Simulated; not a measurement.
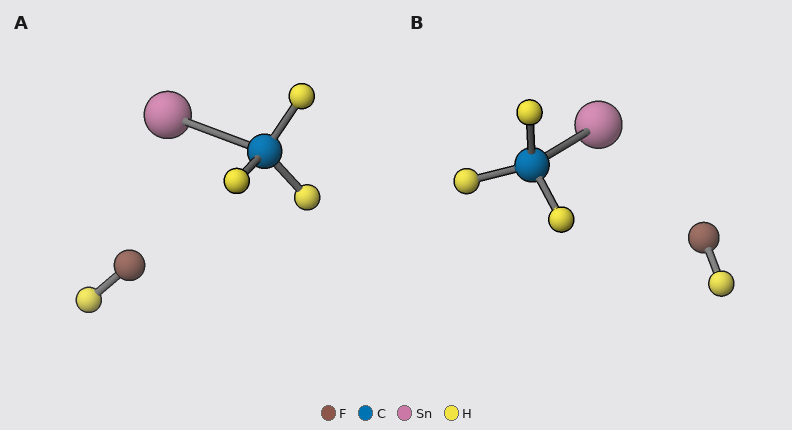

2 stationary structures of one formula. The species has charge +1 and is a spin singlet. Geometries: PBE0-D4/def2-TZVP. Electronic energies: PBE-D4/def2-TZVPP, without zero-point energy. No frequency run is at hand to confirm each as a minimum.

**Which is lowest in energy, and by how much?**

A is lowest; B lies 0.9 kcal/mol above it (Cs).

Give E(B) − E(A) in kcal/mol at these levels too: PBE-D4/def2-TZVPP; RHF-CCSD(T) (frozen core)/def2-TZVPP; r2SCAN-D4/def2-TZVPP; ωB97M-V/def2-TZVPP; B3LYP-D4/def2-TZVPP; PBE0-D4/def2-TZVP; PBE0-D4/def2-TZVPP.

| level | E(B) − E(A) (kcal/mol) |
| --- | --- |
| PBE-D4/def2-TZVPP | +0.9 |
| RHF-CCSD(T) (frozen core)/def2-TZVPP | +0.9 |
| r2SCAN-D4/def2-TZVPP | +1.1 |
| ωB97M-V/def2-TZVPP | +0.9 |
| B3LYP-D4/def2-TZVPP | +0.8 |
| PBE0-D4/def2-TZVP | +0.9 |
| PBE0-D4/def2-TZVPP | +0.9 |

Cost: 14 timed runs behind this (inputs of 7 atoms) took 1.9 to 70 s of wall time each (median 4.3 s), on 2 threads of Arm Neoverse V1. The hosts were shared, so the times are rough. The program was a development build.
